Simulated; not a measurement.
BHClF2: nudged elastic band (part 1 of 2)

System: BHClF2, multiplicity 2.
Method: UHF/6-31G*.

The run did not end well. It belongs to a series of runs on one base structure; here: band between the two ends.

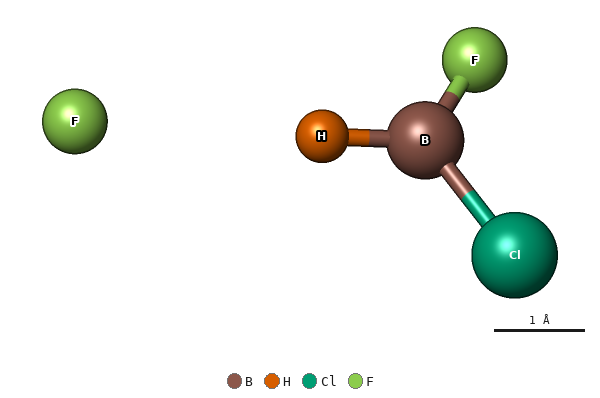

*The input geometry (ball-and-stick view, seen at a tilt).*

Bond lengths as drawn: B–Cl 1.76 Å, B–F 1.30 Å and B–H 1.18 Å.

What the run reported

```json
{"quantity": "outcome", "value": "not converged"}
{"quantity": "highest image above the start (band not converged)", "value": "1.084 eV"}
{"quantity": "highest image above the end", "value": "1.037 eV"}
{"quantity": "hardware", "value": "1 thread of Arm Neoverse N1, 24 GiB of memory available, shared host"}
{"quantity": "wall time", "value": "8.8 min"}
{"quantity": "peak memory", "value": "0.17 GiB"}
```

The run did not converge: “NEB band did not converge after 60 iterations: max|band force component| = 5.72e-1 eV/Å (threshold 3.0e-2); raise `neb.max_iterations` in a new run, which can start from the last band evaluated (`neb.initial_path`, with `crystal.atoms` and `neb.final_atoms` set to its first and last images), add images, or start from endpoints closer to local minima …” Its last values aren't those of a finished run.

The input
```yaml
crystal:
  periodic: [false, false, false]
  atoms:
    - { symbol: B, position_ang: [0.028065, 0.0, -0.222828] }
    - { symbol: H, position_ang: [0.028594, 0.0, 0.954689] }
    - { symbol: Cl, position_ang: [1.540905, 0.0, -1.114224] }
    - { symbol: F, position_ang: [-1.091405, 0.0, -0.888476] }
    - { symbol: F, position_ang: [-0.038459, 0.0, 3.780838] }
magnetization:
  spin_polarized: true
  initial_magnetization: 1
basis:
  gaussian: { orbitals: "6-31G*" }
hamiltonian:
  xc: hf
neb:
  order_check: false
  images: 5
  f_tol: 0.03
  max_iterations: 60
  optimiser: fire
  climbing: true
  final_atoms:
    - { symbol: B, position_ang: [-0.11915231, -0.40788201, -0.52777922] }
    - { symbol: H, position_ang: [0.43130624, -0.31978328, 2.58452297] }
    - { symbol: Cl, position_ang: [1.47586462, 0.23130014, -0.91665423] }
    - { symbol: F, position_ang: [-1.18698292, 0.30080436, -0.71269385] }
    - { symbol: F, position_ang: [-0.13333563, 0.19556079, 2.08260333] }
  initial_path:
    images:
      - { positions_ang: [[0.028065, 0.0, -0.222828], [0.028594, 0.0, 0.954689], [1.540905, 0.0, -1.114224], [-1.091405, 0.0, -0.888476], [-0.038459, 0.0, 3.780838]] }
      - { positions_ang: [[0.01865233, 0.0, -0.14854131], [0.01917042, 0.0, 1.11646999], [1.5640388, 0.0, -1.05299034], [-1.10877013, 0.0, -0.81217531], [-0.02539142, 0.0, 3.40723597]] }
      - { positions_ang: [[0.00923967, 0.0, -0.07425462], [0.00974685, 0.0, 1.27825099], [1.58717259, 0.0, -0.99175668], [-1.12613526, 0.0, -0.73587463], [-0.01232385, 0.0, 3.03363394]] }
      - { positions_ang: [[-0.000173, 0.0, 3.207e-05], [0.00032327, 0.0, 1.44003198], [1.61030639, 0.0, -0.93052302], [-1.14350039, 0.0, -0.65957394], [0.00074373, 0.0, 2.66003191]] }
      - { positions_ang: [[-0.03983277, -0.13596067, -0.17590503], [0.14398426, -0.10659443, 1.82152898], [1.56549247, 0.07710005, -0.92590009], [-1.15799457, 0.10026812, -0.67728058], [-0.04394939, 0.06518693, 2.46755572]] }
      - { positions_ang: [[-0.07949254, -0.27192134, -0.35184212], [0.28764525, -0.21318885, 2.20302597], [1.52067854, 0.1542001, -0.92127716], [-1.17248874, 0.20053624, -0.69498722], [-0.08864251, 0.13037386, 2.27507952]] }
      - { positions_ang: [[-0.11915231, -0.40788201, -0.52777922], [0.43130624, -0.31978328, 2.58452297], [1.47586462, 0.23130014, -0.91665423], [-1.18698292, 0.30080436, -0.71269385], [-0.13333563, 0.19556079, 2.08260333]] }
```

Run as:
```bash
dft run input.yaml --threads 1 --pin off --max-ram 2048MiB --backend cpu --events-out ev --progress --plain --runs-dir out
```

What the program printed
```
Engine: dft, aarch64-unknown-linux-gnu
Functional definition: HF
  exchange = exact_x
  correlation = 0
652 factors; integrals over basis functions are off by at most 4.4e-4 eV
mean field evaluation 1: about -18589.6927 eV, gradient 3.5e1 eV
mean field evaluation 2: about -18589.7223 eV, gradient 3.5e1 eV
mean field evaluation 4: about -18592.8391 eV, gradient 2.2e1 eV
mean field evaluation 8: about -18601.2305 eV, gradient 2.1e1 eV
mean field evaluation 16: about -18603.0190 eV, gradient 8.6e-3 eV
mean field evaluation 32: about -18602.9400 eV, gradient 4.9e0 eV
mean field evaluation 64: about -18603.0102 eV, gradient 1.8e-2 eV
mean field evaluation 96: about -18602.9996 eV, gradient 4.9e-1 eV
mean field evaluation 128: about -18593.7575 eV, gradient 1.9e1 eV
mean field evaluation 160: about -18603.0162 eV, gradient 5.8e-2 eV
mean field evaluation 192: about -18595.7852 eV, gradient 3.0e0 eV
mean field evaluation 224: about -18603.0174 eV, gradient 4.1e-6 eV
mean field evaluation 256: about -18603.0187 eV, gradient 7.2e-2 eV
mean field -18603.01899456 eV, -683.6483384711 hartree, gradient 1.0e-8 eV, S^2 0.752730; 4 other end points of the search recorded, 0 dependent functions left out
the calculation of the forces begins
reference -18603.01899456 eV, -683.6483384711 hartree; 21, 20 occupied and 45, 46 virtual orbitals, 652 factors
652 factors; integrals over basis functions are off by at most 2.9e-4 eV
mean field -18602.97207897 eV, -683.6466143548 hartree, gradient 1.8e-5 eV, S^2 0.753123; 0 other end points of the search recorded, 0 dependent functions left out
[... from here on the field's lines of each further geometry are left out, up to the last ...]
WARN: NEB end point (image 6): max|allowed force component| = 7.062e-2 eV/Å (the criterion of neb.relax_end_points is 1.000e-2). That is over neb.f_tol: it is no minimum, so the barrier can be far off. Relax it first
NEB iter   1: max|band force component| = 1.033e2 eV/Å  barrier→ = 17.1952 eV  barrier← = 17.1483 eV  Δτ_max = 0.2000 Å  (1519 SCF iters)
NEB iter   2: max|band force component| = 1.406e1 eV/Å  barrier→ = 1.6151 eV  barrier← = 1.5682 eV  Δτ_max = 0.2000 Å  (294 SCF iters)
NEB iter   3: max|band force component| = 5.570e0 eV/Å  barrier→ = 1.2396 eV  barrier← = 1.1926 eV  Δτ_max = 0.0220 Å  (315 SCF iters)
NEB iter   4: max|band force component| = 4.959e0 eV/Å  barrier→ = 1.2204 eV  barrier← = 1.1735 eV  Δτ_max = 0.0421 Å  (295 SCF iters)
NEB iter   5: max|band force component| = 2.851e0 eV/Å  barrier→ = 1.1872 eV  barrier← = 1.1403 eV  Δτ_max = 0.0542 Å  (300 SCF iters)
NEB iter   6: max|band force component| = 2.327e0 eV/Å  barrier→ = 1.1477 eV  barrier← = 1.1008 eV  Δτ_max = 0.0024 Å  (285 SCF iters)
NEB iter   7: max|band force component| = 2.032e0 eV/Å  barrier→ = 1.1454 eV  barrier← = 1.0985 eV  Δτ_max = 0.0045 Å  (249 SCF iters)
NEB iter   8: max|band force component| = 1.504e0 eV/Å  barrier→ = 1.1408 eV  barrier← = 1.0939 eV  Δτ_max = 0.0059 Å  (254 SCF iters)
NEB iter   9: max|band force component| = 1.140e0 eV/Å  barrier→ = 1.1337 eV  barrier← = 1.0868 eV  Δτ_max = 0.0065 Å  (265 SCF iters)
NEB iter  10: max|band force component| = 1.140e0 eV/Å  barrier→ = 1.1238 eV  barrier← = 1.0769 eV  Δτ_max = 0.0060 Å  (254 SCF iters)
NEB iter  11: max|band force component| = 1.144e0 eV/Å  barrier→ = 1.1107 eV  barrier← = 1.0638 eV  Δτ_max = 0.0010 Å  (266 SCF iters)
NEB iter  12: max|band force component| = 1.142e0 eV/Å  barrier→ = 1.1083 eV  barrier← = 1.0614 eV  Δτ_max = 0.0021 Å  (262 SCF iters)
NEB iter  13: max|band force component| = 1.136e0 eV/Å  barrier→ = 1.1033 eV  barrier← = 1.0564 eV  Δτ_max = 0.0032 Å  (252 SCF iters)
NEB iter  14: max|band force component| = 1.129e0 eV/Å  barrier→ = 1.0956 eV  barrier← = 1.0487 eV  Δτ_max = 0.0042 Å  (255 SCF iters)
NEB iter  15: max|band force component| = 1.118e0 eV/Å  barrier→ = 1.0849 eV  barrier← = 1.0380 eV  Δτ_max = 0.0053 Å  (250 SCF iters)
NEB iter  16: max|band force component| = 1.104e0 eV/Å  barrier→ = 1.0711 eV  barrier← = 1.0241 eV  Δτ_max = 0.0064 Å  (250 SCF iters)
NEB iter  17: max|band force component| = 1.085e0 eV/Å  barrier→ = 1.0536 eV  barrier← = 1.0067 eV  Δτ_max = 0.0083 Å  (256 SCF iters)
NEB iter  18: max|band force component| = 1.057e0 eV/Å  barrier→ = 1.0298 eV  barrier← = 0.9829 eV  Δτ_max = 0.0107 Å  (257 SCF iters)
NEB iter  19: max|band force component| = 1.011e0 eV/Å  barrier→ = 0.9978 eV  barrier← = 0.9509 eV  Δτ_max = 0.0135 Å  (296 SCF iters)
NEB iter  20: max|band force component| = 9.322e-1 eV/Å  barrier→ = 0.9556 eV  barrier← = 0.9087 eV  Δτ_max = 0.0168 Å  (269 SCF iters)
NEB iter  21: max|band force component| = 7.943e-1 eV/Å  barrier→ = 0.9020 eV  barrier← = 0.8551 eV  Δτ_max = 0.0205 Å  (277 SCF iters)
NEB iter  22: max|band force component| = 6.755e-1 eV/Å  barrier→ = 0.8386 eV  barrier← = 0.7917 eV  Δτ_max = 0.0241 Å  (280 SCF iters)
NEB iter  23: max|band force component| = 6.211e-1 eV/Å  barrier→ = 0.7726 eV  barrier← = 0.7256 eV  Δτ_max = 0.0262 Å  (279 SCF iters)
NEB iter  24: max|band force component| = 7.693e-1 eV/Å  barrier→ = 0.7181 eV  barrier← = 0.6712 eV  Δτ_max = 0.0307 Å  (278 SCF iters)
NEB iter  25: max|band force component| = 1.285e0 eV/Å  barrier→ = 0.6859 eV  barrier← = 0.6390 eV  Δτ_max = 0.0341 Å  (301 SCF iters)
NEB iter  26: max|band force component| = 1.892e0 eV/Å  barrier→ = 0.6619 eV  barrier← = 0.6150 eV  Δτ_max = 0.0373 Å  (300 SCF iters)
NEB iter  27: max|band force component| = 1.939e0 eV/Å  barrier→ = 0.6094 eV  barrier← = 0.5625 eV  Δτ_max = 0.0421 Å  (316 SCF iters)
NEB iter  28: max|band force component| = 1.280e0 eV/Å  barrier→ = 0.5191 eV  barrier← = 0.4722 eV  Δτ_max = 0.0502 Å  (316 SCF iters)
NEB iter  29: max|band force component| = 6.438e-1 eV/Å  barrier→ = 0.4389 eV  barrier← = 0.3919 eV  Δτ_max = 0.0566 Å  (325 SCF iters)
NEB iter  30: max|band force component| = 7.809e-1 eV/Å  barrier→ = 0.4223 eV  barrier← = 0.3754 eV  Δτ_max = 0.0032 Å  (326 SCF iters)
NEB iter  31: max|band force component| = 7.678e-1 eV/Å  barrier→ = 0.4215 eV  barrier← = 0.3746 eV  Δτ_max = 0.0059 Å  (249 SCF iters)
NEB iter  32: max|band force component| = 7.428e-1 eV/Å  barrier→ = 0.4203 eV  barrier← = 0.3734 eV  Δτ_max = 0.0075 Å  (256 SCF iters)
NEB iter  33: max|band force component| = 7.095e-1 eV/Å  barrier→ = 0.4188 eV  barrier← = 0.3718 eV  Δτ_max = 0.0087 Å  (258 SCF iters)
NEB iter  34: max|band force component| = 6.736e-1 eV/Å  barrier→ = 0.4173 eV  barrier← = 0.3703 eV  Δτ_max = 0.0106 Å  (280 SCF iters)
NEB iter  35: max|band force component| = 9.183e-1 eV/Å  barrier→ = 0.4160 eV  barrier← = 0.3691 eV  Δτ_max = 0.0122 Å  (281 SCF iters)
NEB iter  36: max|band force component| = 9.633e-1 eV/Å  barrier→ = 0.4152 eV  barrier← = 0.3683 eV  Δτ_max = 0.0151 Å  (258 SCF iters)
NEB iter  37: max|band force component| = 7.583e-1 eV/Å  barrier→ = 0.4149 eV  barrier← = 0.3680 eV  Δτ_max = 0.0188 Å  (256 SCF iters)
NEB iter  38: max|band force component| = 6.095e-1 eV/Å  barrier→ = 0.4150 eV  barrier← = 0.3680 eV  Δτ_max = 0.0239 Å  (264 SCF iters)
NEB iter  39: max|band force component| = 5.975e-1 eV/Å  barrier→ = 0.4150 eV  barrier← = 0.3681 eV  Δτ_max = 0.0029 Å  (266 SCF iters)
NEB iter  40: max|band force component| = 5.889e-1 eV/Å  barrier→ = 0.4145 eV  barrier← = 0.3676 eV  Δτ_max = 0.0057 Å  (228 SCF iters)
NEB iter  41: max|band force component| = 5.720e-1 eV/Å  barrier→ = 0.4135 eV  barrier← = 0.3666 eV  Δτ_max = 0.0085 Å  (236 SCF iters)
NEB iter  42: max|band force component| = 5.483e-1 eV/Å  barrier→ = 0.4121 eV  barrier← = 0.3652 eV  Δτ_max = 0.0111 Å  (268 SCF iters)
NEB iter  43: max|band force component| = 5.214e-1 eV/Å  barrier→ = 0.4104 eV  barrier← = 0.3634 eV  Δτ_max = 0.0135 Å  (253 SCF iters)
NEB iter  44: max|band force component| = 1.828e0 eV/Å  barrier→ = 0.4083 eV  barrier← = 0.3613 eV  CI = image 2  Δτ_max = 0.0194 Å  (288 SCF iters)
NEB iter  45: max|band force component| = 1.983e0 eV/Å  barrier→ = 0.4379 eV  barrier← = 0.3910 eV  CI = image 2  Δτ_max = 0.0325 Å  (261 SCF iters)
NEB iter  46: max|band force component| = 2.226e0 eV/Å  barrier→ = 0.5231 eV  barrier← = 0.4762 eV  CI = image 2  Δτ_max = 0.0519 Å  (258 SCF iters)
NEB iter  47: max|band force component| = 3.003e0 eV/Å  barrier→ = 0.7073 eV  barrier← = 0.6604 eV  CI = image 2  Δτ_max = 0.0782 Å  (263 SCF iters)
NEB iter  48: max|band force component| = 3.239e0 eV/Å  barrier→ = 1.0235 eV  barrier← = 0.9766 eV  CI = image 2  Δτ_max = 0.1131 Å  (271 SCF iters)
NEB iter  49: max|band force component| = 1.569e0 eV/Å  barrier→ = 1.3198 eV  barrier← = 1.2729 eV  CI = image 2  Δτ_max = 0.1397 Å  (268 SCF iters)
NEB iter  50: max|band force component| = 2.847e0 eV/Å  barrier→ = 1.0957 eV  barrier← = 1.0488 eV  CI = image 2  Δτ_max = 0.0115 Å  (249 SCF iters)
NEB iter  51: max|band force component| = 2.751e0 eV/Å  barrier→ = 1.0811 eV  barrier← = 1.0342 eV  CI = image 2  Δτ_max = 0.0227 Å  (215 SCF iters)
NEB iter  52: max|band force component| = 2.552e0 eV/Å  barrier→ = 1.0593 eV  barrier← = 1.0124 eV  CI = image 2  Δτ_max = 0.0334 Å  (218 SCF iters)
NEB iter  53: max|band force component| = 2.242e0 eV/Å  barrier→ = 1.0429 eV  barrier← = 0.9959 eV  CI = image 2  Δτ_max = 0.0098 Å  (231 SCF iters)
NEB iter  54: max|band force component| = 2.135e0 eV/Å  barrier→ = 1.0434 eV  barrier← = 0.9965 eV  CI = image 2  Δτ_max = 0.0192 Å  (206 SCF iters)
NEB iter  55: max|band force component| = 2.001e0 eV/Å  barrier→ = 1.0467 eV  barrier← = 0.9997 eV  CI = image 2  Δτ_max = 0.0279 Å  (213 SCF iters)
NEB iter  56: max|band force component| = 1.811e0 eV/Å  barrier→ = 1.0554 eV  barrier← = 1.0085 eV  CI = image 2  Δτ_max = 0.0355 Å  (221 SCF iters)
```
